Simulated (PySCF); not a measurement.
## Electronic structure of C$_{6}$H$_{3}$ClF (doublet) in real space

Input

```
{"job": {"kind": "epr", "basis": "pcH-1"}, "charge": 0, "multiplicity": 2}
F      1.869144     1.724224     0.266826
C      0.944010     0.761597     0.126688
C     -0.391195     1.110164     0.032240
C     -1.355134     0.129610    -0.112135
C     -0.982670    -1.213645    -0.164263
C      0.343939    -1.498424    -0.066247
C      1.342842    -0.580601     0.078412
Cl     3.013304    -0.994564     0.200765
H     -0.657260     2.155012     0.074507
H     -2.397786     0.397587    -0.185616
H     -1.723769    -1.988290    -0.277139
```

Command:

```sh
OMP_NUM_THREADS=1 python probes_run.py task.json out
```

Geometry: GFN2-xTB.

These are results of PySCF 2.14.0, density-fitted response routines, UKS B3LYP, pcH-1 on C Cl F H, non-relativistic, mean-field spin-orbit, GIAO, not measurements.

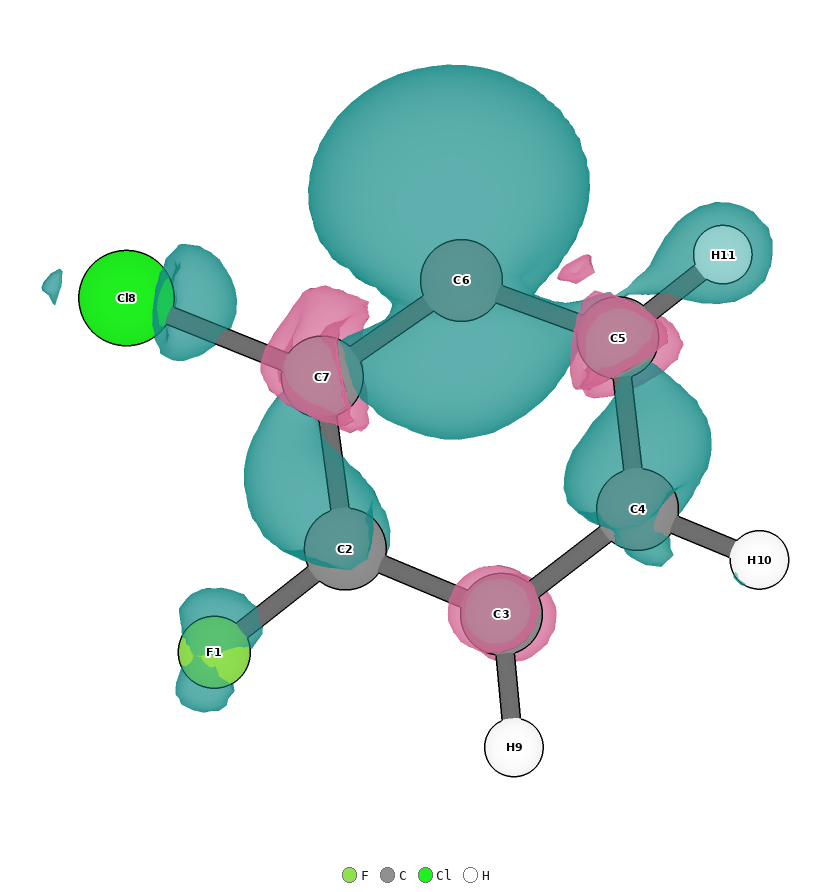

Figure 1. Isosurfaces of the spin density (α minus β) at +0.015 (teal) and −0.015 e/Å³ (pink), seen at a tilt.

Question: Which atoms carry the spin?

Answer: The unpaired spin (1 electron) lies mostly on C6 (about 0.8), in electrons by Hirshfeld's partition.

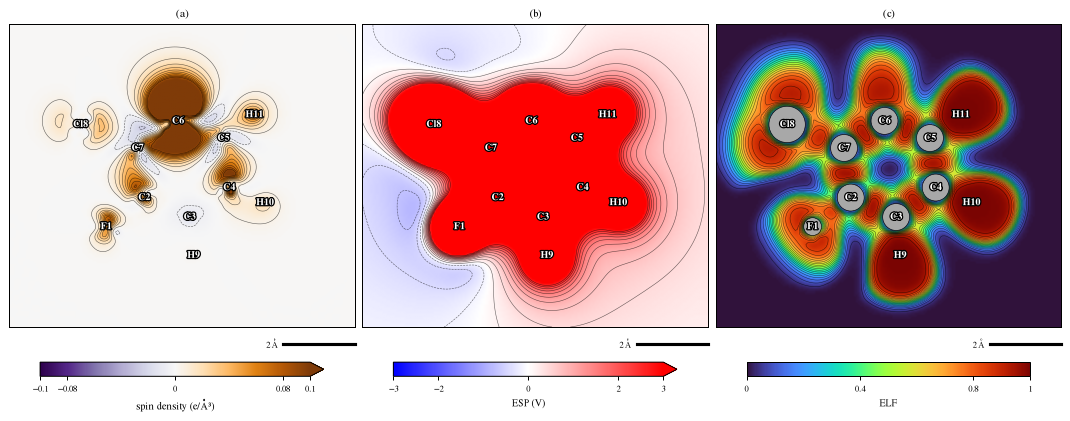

Figure 2. (a) spin density; (b) electrostatic potential; (c) ELF on the molecular plane. Grey discs cover the atomic cores in the ELF map.

Question: Describe what can be read from this map.

Answer:
- The plane passes through F, C, Cl and H nuclei.
- C–F (1.34 Å): the ELF peaks at about 0.85 between the atoms (a polar covalent bond).
- C–C (1.36 Å): the ELF peaks at about 0.95 between the atoms; localised, covalent bonding.
- C–Cl (1.73 Å): the ELF peaks at about 0.90 between the atoms; a shared electron pair.
- C–H (1.08 Å): the ELF climbs to about 1 towards the hydrogen, as it does in any bond to H: a covalent bond by its length.
- C–C (1.40 Å): the ELF peaks at about 0.95 between the atoms, as expected for localised, covalent bonding.
- The ELF also peaks beside F1, Cl8 and C6, away from the bonds: non-bonding electrons, paired or unpaired.
- In this plane, outside the dense part of the molecule, the potential is most negative (−0.8 V) near F1.

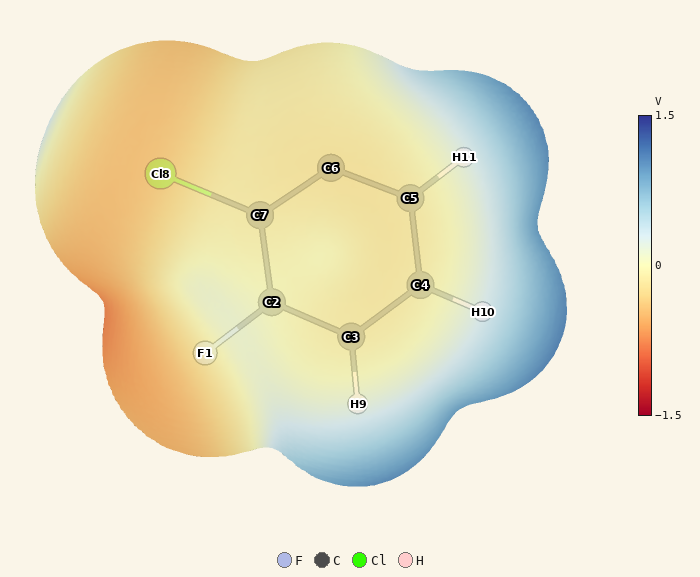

Figure 3. The molecular electrostatic potential painted on the density surface at 0.001 e/bohr³, seen at a tilt; the colour scale runs from red (negative) to blue (positive).

Question: Describe the electrostatic potential map.

Answer: The most negative region (about −0.7 V) lies over F1 and Cl8, the most positive (about +1.0 V) over H9, H10 and H11. Cl8 shows a σ-hole: about +0.3 V at the tip opposite its bond, against about −0.5 V on its flanks.

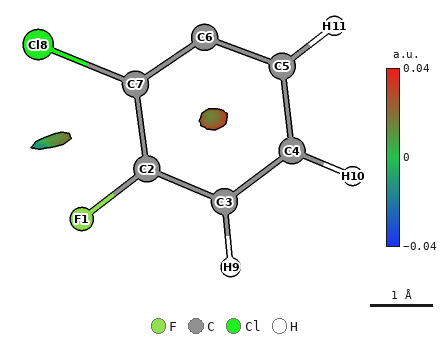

Figure 4. Non-covalent interaction (NCI) plot: the surface where the reduced density gradient is 0.6, for densities under 0.05 a.u., coloured by sign(λ₂)ρ; seen across its widest extent.

Question: What holds or crowds the atoms apart from the covalent bonds?

Answer:
- Between Cl8 and C7 on one side and F1 and C2 on the other: a weak contact, attractive (blue-green) on one side and crowded (olive to red) on the other
- Inside the ring or cage of C2, C3, C4, C5, C6 and C7: steric crowding (red)

Timing: the PySCF run behind this (11 atoms in its input) took 1.9 min of wall time on one thread of Intel Xeon at 2.5 GHz, with a peak memory of 0.86 GiB. The host was shared with other jobs, which can slow a run.
